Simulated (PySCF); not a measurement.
# Geometry relaxation, with input and output: RbF

System: RbF, SMILES [F][Rb].
Method: CASSCF/STO-6G, RHF, sfX2C (PySCF 2.14.0).

The geometry comes from this level: GFN2-xTB. Figures and captions count atoms from 1; the log counts them from 0 in places.

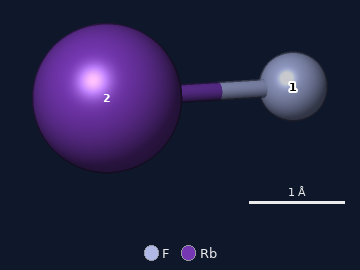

Fig. 1: The input geometry (ball-and-stick view, seen at an oblique angle; atoms are numbered from 1 in the order of the input). Sticks mark near contacts.

## Input file (input.py)
```python
# RbF
from pyscf import gto, scf, mcscf
from pyscf.geomopt.geometric_solver import kernel as optimise

system = gto.Mole()
system.atom = '''
F      0.000000     0.000000     0.000000
Rb     0.000000     0.000000     4.152843
'''
system.charge = 0
system.basis = 'sto-6g'
system.unit = 'bohr'
system.spin = 0
system.verbose = 3
system.max_memory = 1860
system.build()

hf = scf.RHF(system)
hf = hf.sfx2c1e()
hf.kernel()
cas = mcscf.CASSCF(hf, 2, 2)
cas.fix_spin_(ss=0.0)
cas.kernel()
converged, mol_eq = optimise(cas, maxsteps=100, convergence_set='TURBOMOLE')
print('converged:', converged)
print(mol_eq.tostring())

hf.reset(mol_eq)
system = mol_eq
hf.kernel()
cas = mcscf.CASSCF(hf, 2, 2)
cas.fix_spin_(ss=0.0)
cas.kernel()
etot = cas.e_tot
print(f'total energy: {etot:.8f} hartree')
```

Command:
```bash
OMP_NUM_THREADS=1 python input.py
```

## What the program printed
```
converged SCF energy = -3057.48334708461
CASSCF energy = -3057.50661103242
CASCI E = -3057.50661103242  E(CI) = -0.941016796561598  S^2 = 0.0000000

#|     Arguments passed to driver run_optimizer():      |#
convergence_set           TURBOMOLE
customengine              <pyscf.geomopt.geometric_solver.PySCFEngine object>
maxiter                   100
----------------------------------------------------------
Custom engine selected.
Bonds will be generated from interatomic distances less than 1.20 times sum of covalent radii
6 internal coordinates being used (instead of 6 Cartesians)
Internal coordinate system (atoms numbered from 1):
Distance 1-2
Translation-X 1-2
Translation-Y 1-2
Translation-Z 1-2
Rotation-A 1-2
Rotation-B 1-2
Rotation-C 1-2
<class 'geometric.internal.Distance'> : 1
<class 'geometric.internal.TranslationX'> : 1
<class 'geometric.internal.TranslationY'> : 1
<class 'geometric.internal.TranslationZ'> : 1
<class 'geometric.internal.RotationA'> : 1
<class 'geometric.internal.RotationB'> : 1
<class 'geometric.internal.RotationC'> : 1
> ===== Optimization Info: ====
> Job type: Energy minimization
> Maximum number of optimization cycles: 100
> Initial / maximum trust radius (Angstrom): 0.100 / 0.300
> Convergence Criteria:
> Will converge when all 5 criteria are reached:
>  |Delta-E| < 1.00e-06
>  RMS-Grad  < 5.00e-04
>  Max-Grad  < 1.00e-03
>  RMS-Disp  < 5.00e-04
>  Max-Disp  < 1.00e-03
> === End Optimization Info ===

Geometry optimization cycle 1
Cartesian coordinates (Angstrom)
 Atom        New coordinates             dX        dY        dZ
   F   0.000000   0.000000   0.000000    0.000000  0.000000  0.000000
  Rb   0.000000   0.000000   2.197590    0.000000  0.000000  0.000000
converged SCF energy = -3057.48334708461
CASSCF energy = -3057.50661103242
CASCI E = -3057.50661103242  E(CI) = -0.941016796561598  S^2 = 0.0000000
--------------- CASSCF_Scanner gradients ---------------
         x                y                z
0 F     0.0000000000    -0.0000000000     0.0762435685
1 Rb    -0.0000000000     0.0000000000    -0.0762435685
----------------------------------------------
cycle 1: E = -3057.50661103  dE = -3057.51  norm(grad) = 0.107825
Step    0 : Gradient = 7.624e-02/7.624e-02 (rms/max) Energy = -3057.5066110324
Hessian Eigenvalues: 5.00000e-02 5.00000e-02 5.00000e-02 ... 5.00000e-02 5.00000e-02 9.52279e-02

Geometry optimization cycle 2
Cartesian coordinates (Angstrom)
 Atom        New coordinates             dX        dY        dZ
   F  -0.000000   0.000000  -0.100000   -0.000000  0.000000 -0.100000
  Rb   0.000000  -0.000000   2.297590    0.000000 -0.000000  0.100000
converged SCF energy = -3057.49144523559
CASSCF energy = -3057.52134099231
CASCI E = -3057.52134099231  E(CI) = -0.912123316830730  S^2 = 0.0000000
--------------- CASSCF_Scanner gradients ---------------
         x                y                z
0 F    -0.0000000000     0.0000000000     0.0081667927
1 Rb     0.0000000000    -0.0000000000    -0.0081667927
----------------------------------------------
cycle 2: E = -3057.52134099  dE = -0.01473  norm(grad) = 0.0115496
Step    1 : Displace = 1.000e-01/1.000e-01 (rms/max) Trust = 1.000e-01 (=) Grad = 8.167e-03/8.167e-03 (rms/max) E (change) = -3057.5213409923 (-1.473e-02) Quality = 0.669
Hessian Eigenvalues: 5.00000e-02 5.00000e-02 5.00000e-02 ... 5.00000e-02 5.00000e-02 1.80123e-01

Geometry optimization cycle 3
Cartesian coordinates (Angstrom)
 Atom        New coordinates             dX        dY        dZ
   F   0.000000  -0.000000  -0.111996    0.000000 -0.000000 -0.011996
  Rb  -0.000000   0.000000   2.309586   -0.000000  0.000000  0.011996
converged SCF energy = -3057.49075170209
CASSCF energy = -3057.52157992621
CASCI E = -3057.52157992621  E(CI) = -0.907893906492518  S^2 = 0.0000000
--------------- CASSCF_Scanner gradients ---------------
         x                y                z
0 F    -0.0000000000     0.0000000000     0.0024454650
1 Rb     0.0000000000    -0.0000000000    -0.0024454650
----------------------------------------------
cycle 3: E = -3057.52157993  dE = -0.000238934  norm(grad) = 0.00345841
Step    2 : Displace = 1.200e-02/1.200e-02 (rms/max) Trust = 1.000e-01 (=) Grad = 2.445e-03/2.445e-03 (rms/max) E (change) = -3057.5215799262 (-2.389e-04) Quality = 1.291
Hessian Eigenvalues: 5.00000e-02 5.00000e-02 5.00000e-02 ... 5.00000e-02 5.00000e-02 1.26187e-01

Geometry optimization cycle 4
Cartesian coordinates (Angstrom)
 Atom        New coordinates             dX        dY        dZ
   F   0.000000  -0.000000  -0.117124    0.000000 -0.000000 -0.005128
  Rb  -0.000000   0.000000   2.314714   -0.000000  0.000000  0.005128
converged SCF energy = -3057.49036780176
CASSCF energy = -3057.52160486897
CASCI E = -3057.52160486897  E(CI) = -0.906061863966897  S^2 = 0.0000000
--------------- CASSCF_Scanner gradients ---------------
         x                y                z
0 F    -0.0000000000    -0.0000000000     0.0001402765
1 Rb     0.0000000000     0.0000000000    -0.0001402765
----------------------------------------------
cycle 4: E = -3057.52160487  dE = -2.49428e-05  norm(grad) = 0.000198381
Step    3 : Displace = 5.128e-03/5.128e-03 (rms/max) Trust = 1.414e-01 (+) Grad = 1.403e-04/1.403e-04 (rms/max) E (change) = -3057.5216048690 (-2.494e-05) Quality = 1.053
Hessian Eigenvalues: 5.00000e-02 5.00000e-02 5.00000e-02 ... 5.00000e-02 5.00000e-02 1.18949e-01

Geometry optimization cycle 5
Cartesian coordinates (Angstrom)
 Atom        New coordinates             dX        dY        dZ
   F   0.000000  -0.000000  -0.117436    0.000000  0.000000 -0.000312
  Rb  -0.000000   0.000000   2.315026   -0.000000 -0.000000  0.000312
converged SCF energy = -3057.49034267159
CASSCF energy = -3057.52160482129
CASCI E = -3057.52160482129  E(CI) = -0.905949358821090  S^2 = 0.0000000
--------------- CASSCF_Scanner gradients ---------------
         x                y                z
0 F    -0.0000000001    -0.0000000000     0.0000030481
1 Rb     0.0000000001     0.0000000000    -0.0000030481
----------------------------------------------
cycle 5: E = -3057.52160482  dE = 4.76848e-08  norm(grad) = 4.31065e-06
```

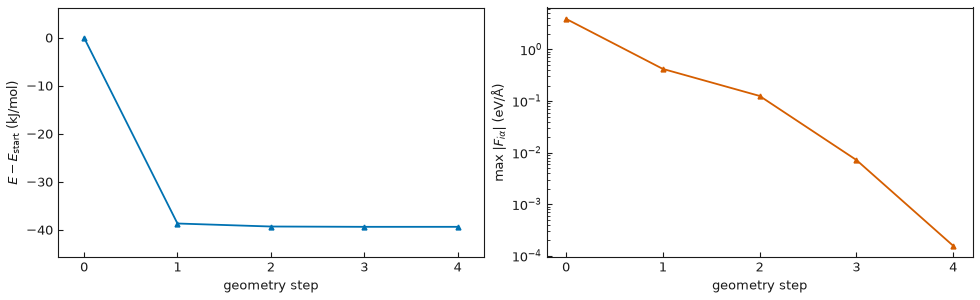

Fig. 2: Progress of the relaxation, step by step (steps are counted from 0).

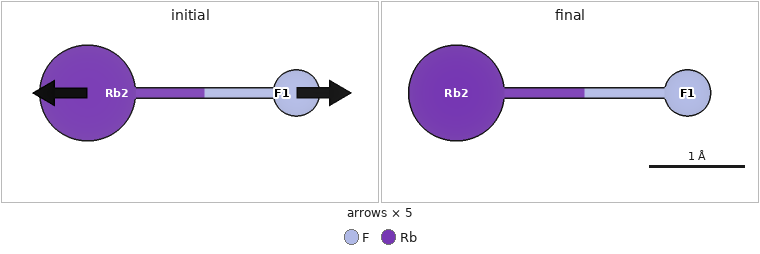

Fig. 3: Before (left) and after (right) the relaxation, at one scale (ball-and-stick view, seen at a tilt). The black arrows give the displacements, magnified 5 times. After 4 geometry steps the energy has fallen by 39.4 kJ/mol. The largest force component goes from 3.9 to 0.00016 eV/Å. The largest moves after the best rigid fit, 0.12 Å, are those of F1 and Rb2. Largest moves by element: F 0.12 Å, Rb 0.12 Å. Among the contacts that change: F1–Rb2 2.198 → 2.432 Å. (Atoms are counted from 1 in the order of the input.)

```
Step    4 : Displace = 3.120e-04/3.120e-04 (rms/max) Trust = 2.000e-01 (+) Grad = 3.048e-06/3.048e-06 (rms/max) E (change) = -3057.5216048213 (+4.768e-08) Quality = -0.577
Hessian Eigenvalues: 5.00000e-02 5.00000e-02 5.00000e-02 ... 5.00000e-02 5.00000e-02 1.18949e-01
Converged! =D

converged: True
F           0.00000000       -0.00000000       -0.11743611
Rb         -0.00000000        0.00000000        2.31502599
converged SCF energy = -3057.4903426716
CASSCF energy = -3057.52160482104
CASCI E = -3057.52160482104  E(CI) = -0.905938565233100  S^2 = 0.0000000
total energy: -3057.52160482 hartree
```

## Trajectory as extended XYZ (Å, eV, eV/Å), 5 frames, from step=0 to step=4
```
2
Properties=species:S:1:pos:R:3:forces:R:3 step=0 energy=-83198.99334
F     0.0000    0.0000    0.0000    0.0000   0.0000  -3.9206
Rb    0.0000    0.0000    2.1976    0.0000   0.0000   3.9206
2
Properties=species:S:1:pos:R:3:forces:R:3 step=1 energy=-83199.39417
F     0.0000    0.0000   -0.1000    0.0000   0.0000  -0.4200
Rb    0.0000    0.0000    2.2976    0.0000   0.0000   0.4200
2
Properties=species:S:1:pos:R:3:forces:R:3 step=2 energy=-83199.40067
F     0.0000    0.0000   -0.1120    0.0000   0.0000  -0.1258
Rb    0.0000    0.0000    2.3096    0.0000   0.0000   0.1258
2
Properties=species:S:1:pos:R:3:forces:R:3 step=3 energy=-83199.40135
F     0.0000    0.0000   -0.1171    0.0000   0.0000  -0.0072
Rb    0.0000    0.0000    2.3147    0.0000   0.0000   0.0072
2
Properties=species:S:1:pos:R:3:forces:R:3 step=4 energy=-83199.40134
F     0.0000    0.0000   -0.1174    0.0000   0.0000  -0.0002
Rb    0.0000    0.0000    2.3150    0.0000   0.0000   0.0002
```

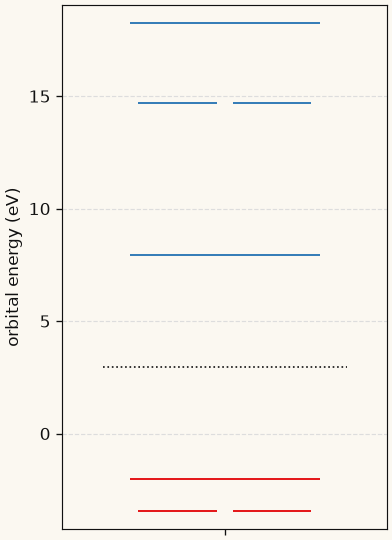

Fig. 4: Orbital energies near the frontier (SCF reference); the dotted line parts filled from empty levels, and levels within 0.02 eV of each other stand side by side. Highest filled −2.03 eV, lowest empty 7.94 eV, 9.97 eV apart.

## Key numbers

```tsv
quantity	value
outcome	converged
total energy	−3057.521605 hartree
SCF energy	−3057.490343 hartree
CASSCF energy	−3057.521605 hartree
correlation energy	−0.031262 hartree
basis functions	27
HOMO of the SCF reference	−2.03 eV
LUMO of the SCF reference	7.94 eV
hardware	1 thread of Arm Neoverse V1, 24 GiB of memory available, shared host
wall time	55 s
peak memory	0.17 GiB
```
